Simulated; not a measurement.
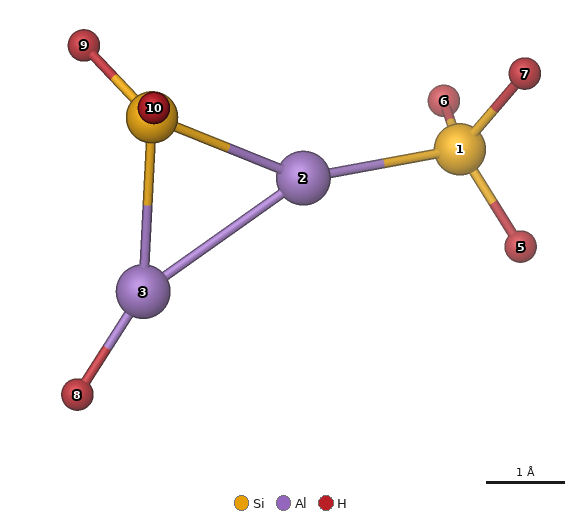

This is the input geometry for a relaxation of Al2Si2H6 (coarse preliminary run). Style: ball-and-stick. Shown from a free direction.

The start comes from a force field.

Theory: RKS PBE-D4/def2-SVP.

Input
```yaml
crystal:
  periodic: [false, false, false]
  atoms:
    - {symbol: Si, position_ang: [-1.448400, 1.189700, -1.578200]}
    - {symbol: Al, position_ang: [-0.001900, 0.002000, -0.245300]}
    - {symbol: Al, position_ang: [0.652300, -2.198300, 0.853400]}
    - {symbol: Si, position_ang: [1.624600, -0.115200, 1.492600]}
    - {symbol: H, position_ang: [-1.932400, 0.395200, -2.738100]}
    - {symbol: H, position_ang: [-2.665000, 1.642500, -0.788500]}
    - {symbol: H, position_ang: [-0.795900, 2.441000, -2.093700]}
    - {symbol: H, position_ang: [0.588300, -3.760500, 1.068200]}
    - {symbol: H, position_ang: [1.088400, 0.327400, 2.863000]}
    - {symbol: H, position_ang: [2.973100, 0.025000, 1.169600]}
basis:
  gaussian: {orbitals: def2-SVP}
hamiltonian: {xc: pbe, dispersion: d4}
relax: {f_tol: 0.03, max_steps: 200}
```

### Predict the outcome.

H9 moves most after the best rigid fit: 1.69 Å. By element the largest moves are H 1.69 Å, Si 0.50 Å, Al 0.47 Å. Some distances before and after: Al2–H9 3.310 → 1.901 Å, Si1–Al2 2.298 → 2.469 Å, Si4–H10 1.394 → 1.520 Å, Al2–Si4 2.383 → 2.472 Å. Among the angles between lasting bonds that change: Al2–Si4–H9 113.5° → 50.3°, Al3–Si4–H10 114.8° → 157.8°, H9–Si4–H10 121.0° → 99.6°. Among other motions, torsion angles change about Si1–Al2 by about 30°. After 15 geometry steps the energy has fallen by 24.3 kcal/mol. The largest force component goes from 2.5 to 0.02 eV/Å.

The structure at the end:

```xyz
10

Si   -1.4290    1.2729   -1.4148
Al   -0.1480   -0.4445   -0.1880
Al    0.5222   -2.3973    1.2058
Si    1.8775   -0.4612    1.2296
H    -1.9555    0.6945   -2.7059
H    -2.6169    1.7527   -0.6168
H    -0.5820    2.4733   -1.7562
H     0.8366   -3.9643    1.2888
H     0.6179    0.5290    1.2540
H     2.9602    0.4937    1.7065
```

The end point in the same view:

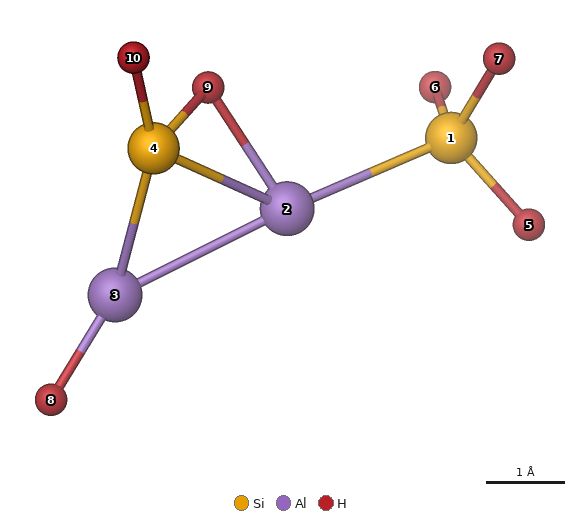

A run of the calculation behind this (10 atoms in its input) took 19 s of wall time on 2 threads of AMD EPYC 9R14. Launch command: `dft run in.yaml --threads 2 --pin off --events-out ev --progress --plain --max-ram 4352MiB`. The host was shared with other jobs. The program was a development build.
